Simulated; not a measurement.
# Work function of Al(311)

A slab of Al(311) between vacuum on both sides (PBE-D3(BJ), 22 × 14 k-points in the plane). The curve is the electrostatic potential energy of an electron, averaged over planes parallel to the surface; zero is the Fermi level.

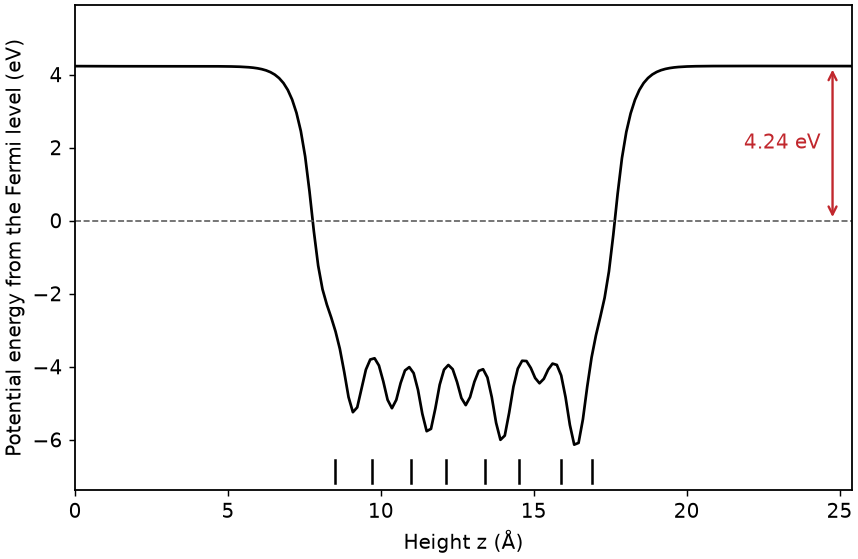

Away from the slab the potential is flat, and its height above the Fermi level is the work function: 4.24 eV on the upper face and 4.23 eV on the lower one. The ticks at the foot mark the eight atomic layers, 8.4 Å from the first to the last. Near the atoms the curve depends on how their cores are smoothed; only its flat parts count here.

Unless a measurement is named, the values are calculated.

Run time: 91 s on 2 threads of Arm Neoverse V2, shared host (SCF and DOS, PBE-D3(BJ), Al, 8 atoms, k-mesh 22×14×1, cutoff 420 eV).
